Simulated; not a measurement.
# Electroresistance of Re/BeO/Ir, part 3 of 7

Aim: does the conductance of Re/BeO/Ir change when the barrier's polarity is reversed? The lower electrode is Re hcp(0001), the upper one Ir fcc(111); the barrier is BeO wurtzite(0001) (whole bilayers). In the first transport cell, after relaxation, the nearest pair of electrode and barrier is Re–O at 2.18 Å, along the normal, at the lower face and Ir–Be at 2.51 Å, along the normal, at the upper one. All share a net of side 2.77 Å, which strains the lower electrode by +0.0 %, the upper one by +1.2 % and the barrier by +2.2 %, against typed lattice constants near PBE's. The first steps treat the bulk electrodes alone.

PBE DFT, plane waves, PAW files (the session's first sound run).

So far: The starting structure; The strained electrode, 2 atoms, electrode Re hcp(0001); Layer spacing of the electrode, 3 atoms, electrode Ir fcc(111); Relaxation, box 41 Å, polarity O face on the lower electrode.

**4. Relaxation, box 41 Å, polarity O face on the lower electrode (continued)**

The steps of the relaxation:

```
step  energy less that of the first step (eV)  largest force component (eV/Å)
   1                                   0.0000                          1.4514
   2                                  -0.1090                          1.8409
   3                                  -0.2168                          0.3090
   4                                  -0.2298                          0.3227
   5                                  -0.2339                          0.0751
   6                                  -0.2344                          0.0094
```

Forces are held to the 6 operations that the run works with; a distortion that breaks them can't arise in this run.

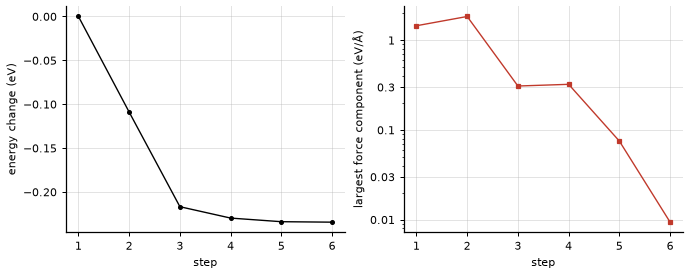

Energy and largest force along the relaxation.

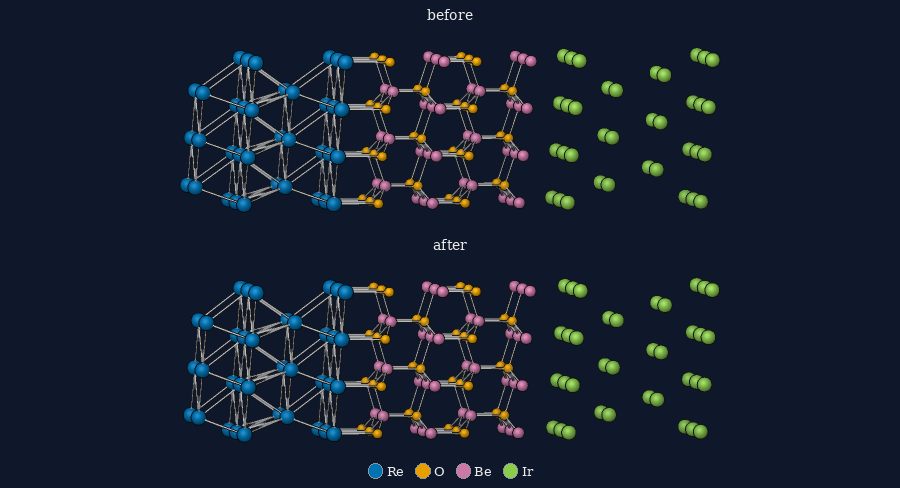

Before and after, at one scale. Bonds to atoms that aren't drawn are left out.

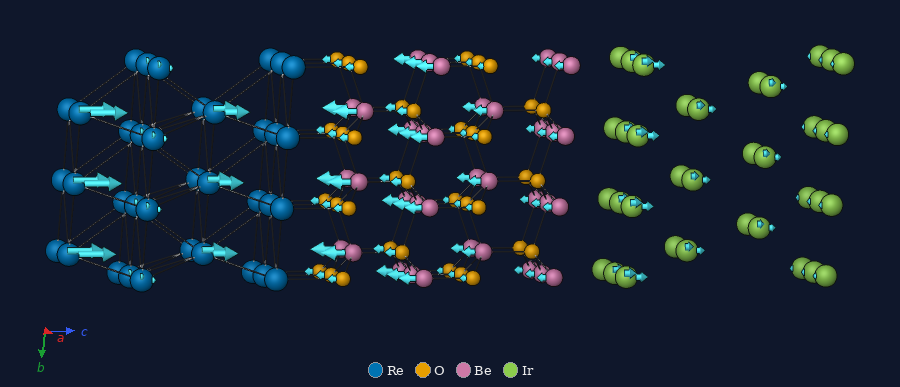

Displacements in the relaxation, exaggerated; the longest in the cell stands for 0.16 Å. Bonds to atoms that aren't drawn are left out. 2×3×1 cells are drawn. Some periodic images of atoms are drawn too.

The atoms that moved most (Å):

```csv
atom,dx,dy,dz,length
Re1,0.000,0.000,0.162,0.162
Re3,0.000,0.000,0.110,0.110
Be6,0.000,0.000,-0.103,0.103
Be8,0.000,0.000,-0.075,0.075
Be10,0.000,0.000,-0.058,0.058
Ir13,0.000,0.000,0.054,0.054
O7,0.000,0.000,-0.048,0.048
Be12,0.000,0.000,-0.040,0.040
```

Final coordinates:

```cif
data_structure
_symmetry_space_group_name_H-M 'P 1'
_symmetry_Int_Tables_number 1
_cell_length_a 2.7700
_cell_length_b 2.7700
_cell_length_c 41.0361
_cell_angle_alpha 90.000
_cell_angle_beta 90.000
_cell_angle_gamma 120.000
_cell_volume 272.68
loop_
_atom_site_label
_atom_site_type_symbol
_atom_site_fract_x
_atom_site_fract_y
_atom_site_fract_z
_atom_site_occupancy
Re1 Re 0.33333 0.66667 0.19891 1
Re2 Re 0.00000 0.00000 0.25004 1
Re3 Re 0.33333 0.66667 0.30681 1
Re4 Re 0.00000 0.00000 0.35876 1
O5 O 0.00000 0.00000 0.41185 1
Be6 Be 0.33333 0.66667 0.42328 1
O7 O 0.33333 0.66667 0.46442 1
Be8 Be 0.00000 0.00000 0.47674 1
O9 O 0.00000 0.00000 0.51764 1
Be10 Be 0.33333 0.66667 0.52993 1
O11 O 0.33333 0.66667 0.57096 1
Be12 Be 0.00000 0.00000 0.58315 1
Ir13 Ir 0.00000 0.00000 0.64441 1
Ir14 Ir 0.33333 0.66667 0.69800 1
Ir15 Ir 0.66667 0.33333 0.75183 1
Ir16 Ir 0.00000 0.00000 0.80465 1
```

Numbers from this step:

```yaml
free_energy: -93862.3111 eV
fermi_energy: 10.37 eV
work_function_upper_face: 5.472 eV
work_function_lower_face: 4.889 eV
dipole_moment: -0.02141 e·Å
dipole_field: -0.01420 V/Å
```

The largest force component on a free atom ends at 0.0094 eV/Å. The work functions of the outer faces are 4.89 and 5.47 eV.

**5. Transmission over a wide range of energy, polarity O face on the lower electrode, gap between the electrodes 11.72 Å**

This step: PBE DFT, plane waves, PAW files; ballistic transmission by layer matching between semi-infinite leads.

System of this step: Re/BeO/Ir. The cell holds 27 atoms: 11 Re, 4 O, 4 Be and 8 Ir. Its edges and angles: a = 2.770 Å, b = 2.770 Å, c = 63.579 Å, α = 90.0°, β = 90.0°, γ = 120.0°. Regions: left electrode, 11 atoms (11 Re); barrier, 8 atoms (4 O and 4 Be); right electrode, 8 atoms (8 Ir). Vacuum lies along c.

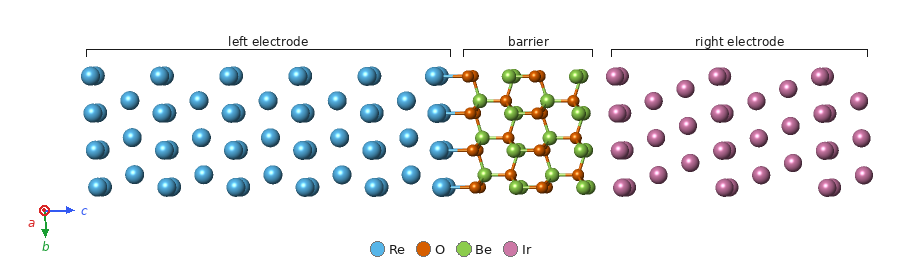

The cell of this step (rhenium blue, oxygen orange, beryllium green, iridium pink). Bonds to atoms that aren't drawn are left out. 1×3×1 cells are drawn. Some periodic images of atoms are drawn too.

The relaxed core is set between ideal electrode layers (this cell holds 8 atomic planes between the electrodes; where that differs from the relaxed slab, whole periods were copied in or cut out without a new relaxation), which the solver continues as semi-infinite leads. A wide energy window on a coarse mesh (18×18) shows where the Fermi level lies against the barrier's bands; the projected density of states shows how far the metals' states reach in.

Contents of input.yaml:

```yaml
crystal:
  lattice:
    - [2.77, 0.0, 0.0]
    - [-1.385, 2.3988903685, 0.0]
    - [0.0, 0.0, 63.5785143052]
  atoms:
    - { symbol: Re, position: [0.0, 0.0, 0.1101000877] }
    - { symbol: Re, position: [0.33333333, 0.66666667, 0.1453875312] }
    - { symbol: Re, position: [0.0, 0.0, 0.1806749746] }
    - { symbol: Re, position: [0.33333333, 0.66666667, 0.2159624181] }
    - { symbol: Re, position: [0.0, 0.0, 0.2512498615] }
    - { symbol: Re, position: [0.33333333, 0.66666667, 0.286537305] }
    - { symbol: Re, position: [0.0, 0.0, 0.3218247485] }
    - { symbol: Re, position: [0.33333333, 0.66666667, 0.3571121919] }
    - { symbol: Re, position: [0.0, 0.0, 0.3923996354] }
    - { symbol: Re, position: [0.33333333, 0.66666667, 0.4276870789] }
    - { symbol: Re, position: [0.0, 0.0, 0.4612117573] }
    - { symbol: O, position: [0.0, 0.0, 0.4954817487] }
    - { symbol: Be, position: [0.33333333, 0.66666667, 0.5028591701] }
    - { symbol: O, position: [0.33333333, 0.66666667, 0.5294119873] }
    - { symbol: Be, position: [0.0, 0.0, 0.5373620782] }
    - { symbol: O, position: [0.0, 0.0, 0.5637620952] }
    - { symbol: Be, position: [0.33333333, 0.66666667, 0.5716981249] }
    - { symbol: O, position: [0.33333333, 0.66666667, 0.598177155] }
    - { symbol: Be, position: [0.0, 0.0, 0.606047417] }
    - { symbol: Ir, position: [0.0, 0.0, 0.6455859516] }
    - { symbol: Ir, position: [0.33333333, 0.66666667, 0.6801723227] }
    - { symbol: Ir, position: [0.66666667, 0.33333333, 0.715126921] }
    - { symbol: Ir, position: [0.0, 0.0, 0.7500815193] }
    - { symbol: Ir, position: [0.33333333, 0.66666667, 0.7850361175] }
    - { symbol: Ir, position: [0.66666667, 0.33333333, 0.8199907158] }
    - { symbol: Ir, position: [0.0, 0.0, 0.8549453141] }
    - { symbol: Ir, position: [0.33333333, 0.66666667, 0.8898999123] }
kpoints:
  mp_grid: { grid: [12, 12, 1] }
scf:
  occupations: { method: fermi_dirac, width: 0.1 }
  max_iter: 150
hamiltonian:
  xc: pbe
output:
  transmission:
    kmesh: [18, 18]
    e_range: [-2.5, 2.5]
    de: 0.1
    leads: [[4, 6], [23, 24]]
  dos: { projected: true, e_range: [-6, 5], de: 0.05 }
  write_potential: true
  write_density: true
  volumetric_format: npy
  elf: true
```

Command:

```bash
dft run input.yaml --threads 4 --pin off --max-ram 12288MiB --backend cpu --events-out ev --progress --plain --runs-dir out
```

Numbers of over 12 decimals in the logs are rounded to 6 here.

Output:

```text
[...]
Crystal: 27 atoms, lattice volume = 422.475 Å³
Basis set: ecut = 420 eV, 8289 PW (Γ)
Bands: 200, of which v1, the nominal top of the filled ones, is band 167 counted from 1 (166 counted from 0)
Symmetry: 6 space group operations
[...]
k-points: 19 of 144 (time reversal used)
[...]
SCF iter   1: F=—  HF=-217683.084913 eV  |F-HF|=—  |Δ(HF+E_count)|=         —  Δρ=4.26e-2  dr2=2.42e3  ethr=1.77e-3  ⟨swp⟩=7.2  Hψ=15478  notcnv=0  defer=21
[...]
SCF iter  10: F=-217680.055704 eV  HF=-217680.055704 eV  |F-HF|=6.02e-8  |Δ(HF+E_count)|=   2.01e-8  Δρ=2.56e-6  dr2=7.58e-8  ethr=3.00e-11  ⟨swp⟩=10.7  Hψ=11876  notcnv=0
SCF 1 converged in 10 iterations: F = -217680.055704 eV  dr2 = 7.58e-8
[...]
transmission: 241 of 2405 steps passed
transmission: 481 of 2405 steps passed
[...]
transmission: 2405 of 2405 steps passed
WARN: The output density's exchange-correlation potential varies sharply where the density is thin. Do not read a vacuum level from v_tot or v_xc, or from such a field of the output density. On a cell that repeats whose density bears no net charge and no dipole along the vacuum's axis use v_es (v_loc + v_h of the components); under efield.dipole_correction with no amplitude use v_es + v_field, which holds any externa [...]
SCF converged after 10 iterations
Free energy (F): -217680.055704 eV
[...]
Internal energy: -217679.464253 eV  (E = F + TS)
E sigma→0 (E₀):  -217679.759978 eV
Entropy (-TS):   -0.591451 eV (-21.906 meV/atom)
Fermi energy:    16.106765 eV
[...]
--- Band table (eV; the first three rows and the last of 19) ---
  k-point 0: bands = [... 163 lower, 15.0373, 15.0782, 15.0782, 15.2307, 15.2307, 15.2392, 15.2392, 15.3356, ... 29 higher]
  k-point 1: bands = [... 163 lower, 15.0907, 15.1041, 15.1058, 15.1413, 15.2527, 15.2781, 15.2915, 15.3161, ... 29 higher]
  k-point 2: bands = [... 163 lower, 15.1740, 15.2306, 15.3028, 15.3072, 15.3533, 15.3963, 15.4506, 15.5545, ... 29 higher]
  k-point 18: bands = [... 163 lower, 16.0999, 16.1917, 16.3675, 16.3836, 16.4546, 16.6031, 16.6397, 16.6533, ... 29 higher]
--- Transmission ---
  basis      : 61 plane waves across, 65 finite elements along
  points     : 37, standing for a mesh of 18 x 18
  energies   : 51 from -2.500000 to 2.500000 eV about the Fermi level, 0.100000 eV apart; the leads are filled to 0.000000 eV, and channels, transmission and decay are at 0.000000 eV
  crystal 0  : Re2, at the sites [4, 6], period 4.4870 Å, over 22.44 Å; its Hamiltonian steps by up to 81.0 meV: too much for a lead, lay more layers or, if its atoms are ordered, name the step of that order
    offset         : up to 0.0000 Å between an atom of the period and one for which it stands
    channels       : 1.314815e0 a spin
    conductance    : none, the energies end too early or step too widely for 300 K: set another output.transmission.e_range or a lower de, or, where they end at an eighth of basis.ecutwfc, a higher one
    slowest decay  : 0.0112 /Å at (0.1111, 0.1111)
  crystal 1  : Ir1, at the sites [23, 24], period 2.2224 Å, over 15.56 Å; its Hamiltonian steps by up to 4.7 meV
[...]
channels       : 1.524691e0 a spin
[...]
slowest decay  : 0.0744 /Å at (0.3889, 0.2222)
  junction   : crystal 0 to crystal 1, 17.79 to 48.10 Å
    transmission   : 9.064776e-5 a spin
[...]
```

Run time: 2.9 min. Hardware: 4 threads of Arm Neoverse V1, shared host; peak memory 3 GiB; 11 min of CPU time.

This run has no spin polarisation although its electron count is odd.

Numbers from this step:

```yaml
free_energy: -217680.0557 eV
fermi_energy: 16.11 eV
level_to_which_the_leads_are_filled: 0 eV from the Fermi level
transmission_at_the_fermi_level_a_spin_zone_mean: 9.06e-5
channels_of_the_lower_lead: 1.315
channels_of_the_upper_lead: 1.525
potential_step_in_the_lower_lead: 81 meV
potential_step_in_the_upper_lead: 4.7 meV
```

One spin. The transmission, zone mean by energy, zero at the Fermi level:

```
energy (eV)  transmission, zone mean
     -2.500                   8.4e-4
     -2.200                  0.00176
     -2.000                  0.00151
     -1.700                  0.00268
     -1.500                   7.8e-4
     -1.400                  0.00138
     -1.000                   4.1e-4
     -0.800                  0.00240
     -0.500                   1.9e-4
      0.000                   9.1e-5
      0.500                   4.6e-5
      1.000                   1.6e-5
      1.500                   7.8e-6
      2.000                   1.7e-5
      2.500                   2.5e-5
```

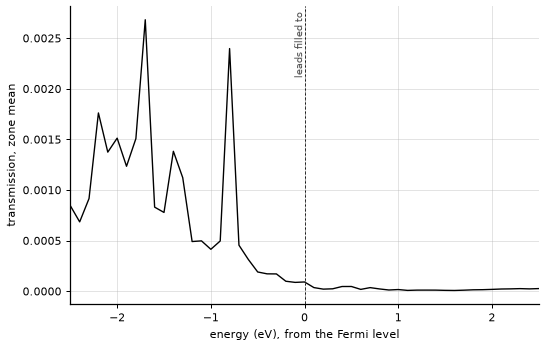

Transmission, zone mean against energy.

One spin. Open channels, zone mean against energy, zero at the Fermi level:

```
energy (eV)  lower lead  upper lead
      -2.50       0.769        1.48
      -2.20        1.57        1.53
      -1.90        1.26        1.64
      -1.60        1.34        1.81
      -1.30        1.40        1.72
      -1.00        1.36         1.5
      -0.70        1.67        1.54
      -0.40        1.46        1.51
      -0.10        1.30        1.49
       0.00        1.31        1.52
       0.10        1.28        1.71
       0.40        1.29        1.88
       0.70        1.32        2.10
       1.00        1.24        1.36
       1.30        1.10       0.898
       1.60        1.15       0.806
       1.90        1.11       0.759
       2.20        1.24       0.741
       2.50        1.45       0.778
```

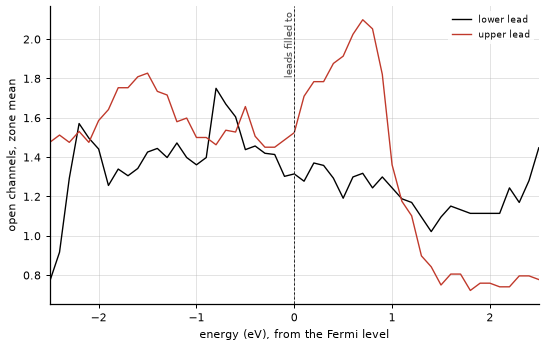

Open channels, zone mean, plotted against energy.

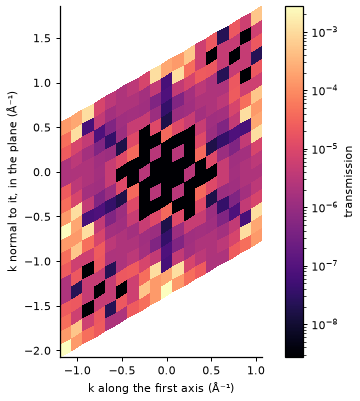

Transmission over k1 and k2. At 0.0000 eV from the Fermi level; zeros and values more than six decades under the largest are shown at that floor.

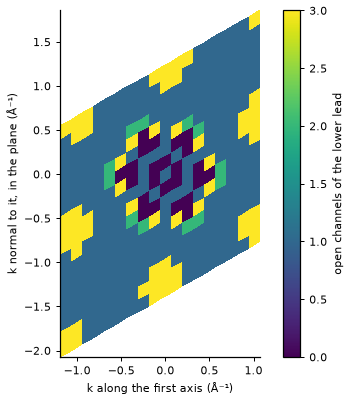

Open channels of the lower lead over k1 and k2. At 0.0000 eV from the Fermi level.

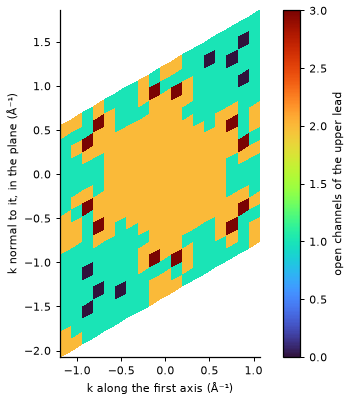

Open channels of the upper lead over k1 and k2. At 0.0000 eV from the Fermi level.

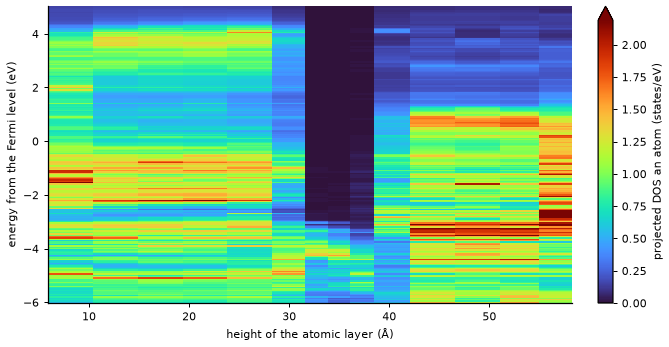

Projected DOS an atom over height of the atomic layer and energy from the Fermi level. Layers: Re Re Re Re Re Re Re Re Re Re Re O Be O Be O Be O Be Ir Ir Ir Ir Ir Ir Ir Ir; projections on atoms miss part of the total, and the computed bands can run out at the top of the range; a column is the mean of 2 neighbouring layers, the last of those left over.

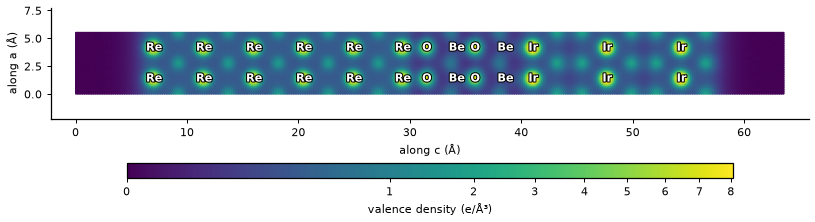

Valence density in the ca plane at fractional y = 1.000, with atoms of Re and O and Be and Ir within 0.2 Å of it. It is the smooth field of the valence electrons, not physical close to the nuclei. The map starts off the cell's origin, so that atoms lie inside it. The colour scale is stretched toward low values.

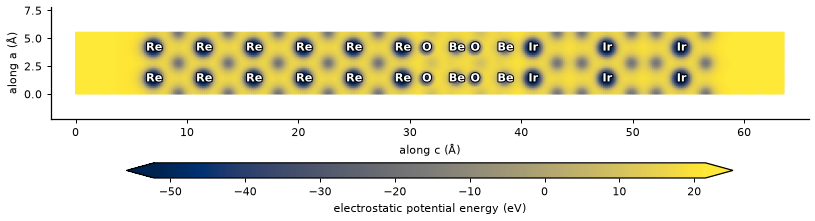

Electrostatic potential energy in the ca plane at fractional y = 1.000, with atoms of Re and O and Be and Ir within 0.2 Å of it. With pseudopotentials it is smooth inside the atoms' cores, unlike the true potential. The map starts off the cell's origin, so that atoms lie inside it.

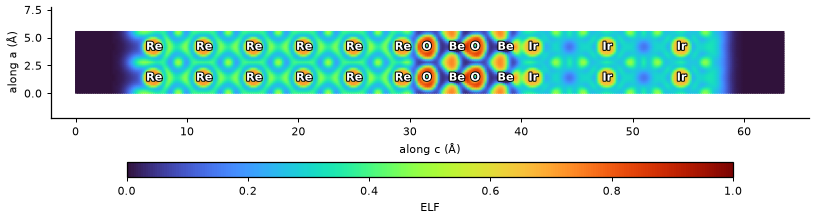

ELF in the ca plane at fractional y = 1.000, with atoms of Re and O and Be and Ir within 0.2 Å of it. It is the smooth field of the valence electrons, not physical close to the nuclei. The map starts off the cell's origin, so that atoms lie inside it.

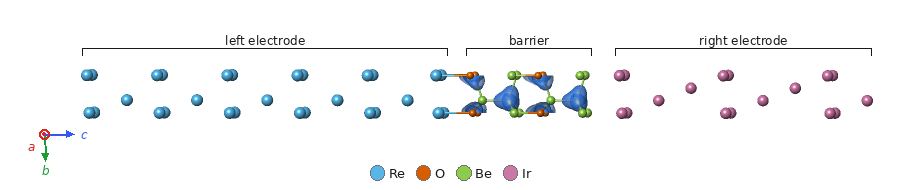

Surface of ELF = 0.79. Bonds to atoms that aren't drawn are left out.

At the Fermi level the transmission is 9.1e-5, as a zone mean for one spin on this coarse mesh. At the Fermi level the layers of this cell's barrier hold from 1.9e-4 to 0.044 states an eV and atom. In the worse lead the potential repeats within 81 meV, which the program flags as too much for a lead, so G carries that doubt.

(Continued in part 4 of 7.)

[Logs are printed without paths, hosts, clocks, repeated set-up lines and the standing remarks that a program may print on its own settings, such as how far it seeks lower states.]

[Hosts, paths, dates, database ids (printed as entryN), source tags and the programs' standing remarks are cut or masked in the printed files.]
